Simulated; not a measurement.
# 1T-PtSe₂, 3 layers from above and from the side

1T-PtSe₂, 3 layers; a = 3.748 Å in the plane. This is the relaxed structure, by PBE with D3(BJ) dispersion.

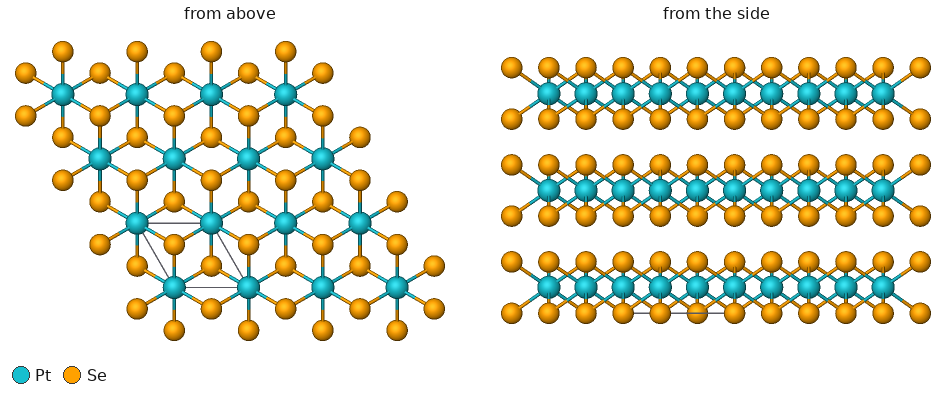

Three layers lie on one another. The gap between them, from the highest nuclei of one to the lowest of the next, measures 2.31 Å, and no bonds cross it. The closest atoms on its two sides are 3.16 Å apart. Each Pt has six Se neighbours, 2.51–2.53 Å away, at the corners of a distorted octahedron. Seen from above, the upper and lower neighbours of Pt show at different places, turned by about 60°, which tells the octahedron from a prism.

The run (cell relaxation, PBE-D3(BJ), PtSe2, 9 atoms, k-mesh 12×12×1, cutoff 420 eV) took 3.2 min on 4 threads of Arm Neoverse V1, shared host.
